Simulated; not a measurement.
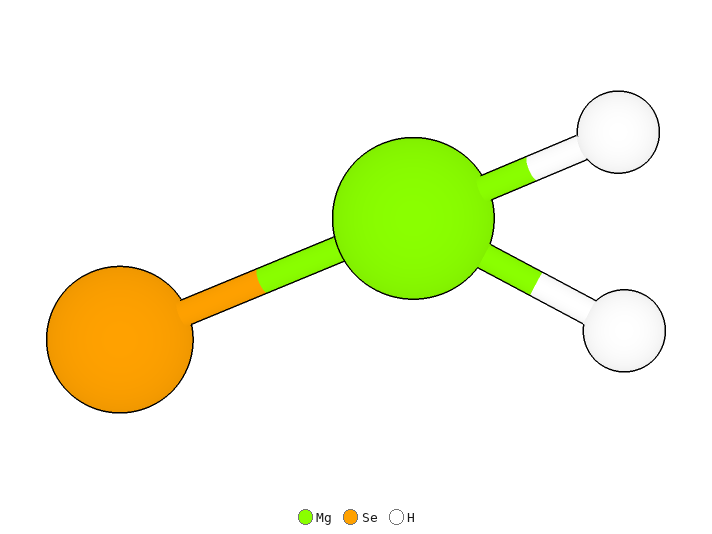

The picture shows the input geometry.

Input:

```yaml
crystal:
  periodic: [false, false, false]
  atoms:
    - {symbol: Mg, position_ang: [-0.084753, -0.816870, 0.273789]}
    - {symbol: Se, position_ang: [-0.412000, 1.037042, -1.255924]}
    - {symbol: H, position_ang: [0.135281, -2.121200, 1.332188]}
    - {symbol: H, position_ang: [-0.699399, -0.974760, 1.872438]}
basis:
  gaussian: {orbitals: def2-SVP}
hamiltonian: {xc: pbe, dispersion: d4}
relax: {f_tol: 0.03, max_steps: 250}
```

Command:

```sh
dft run in.yaml --threads 2 --pin off --events-out ev --progress --plain --max-ram 4352MiB
```

Result (its end):

```
mean field -70802.48577219 eV, -2601.9433604795 hartree, gradient 2.1e-5 eV, S^2 0.000000; 3 other end points of the search recorded, 0 dependent functions left out
the calculation of the forces begins
reference -70802.48580696 eV, -2601.9433617573 hartree; 24, 24 occupied and 36, 36 virtual orbitals, 641 factors
Total energy: -70802.55772026 eV, -2601.9460045221 hartree
Atom 0 at    -0.265902    -0.318999     0.069561 Å, force    -0.000515     0.006359    -0.006531 eV/Å
Atom 1 at    -0.287417     1.151183    -1.672609 Å, force     0.000327    -0.005339     0.005737 eV/Å
Atom 2 at    -0.034077    -2.099695     1.707254 Å, force    -0.014175     0.015653     0.013495 eV/Å
Atom 3 at    -0.473475    -1.608277     2.118285 Å, force     0.014363    -0.016673    -0.012701 eV/Å
Dipole moment:     0.014189    -1.050484     1.247604 e Å
```

Run time: the run behind this (4 atoms in its input) needed 13 s (wall time) on 2 threads of Intel Xeon Platinum 8259CL. The host was shared with other jobs. The program was a development build.
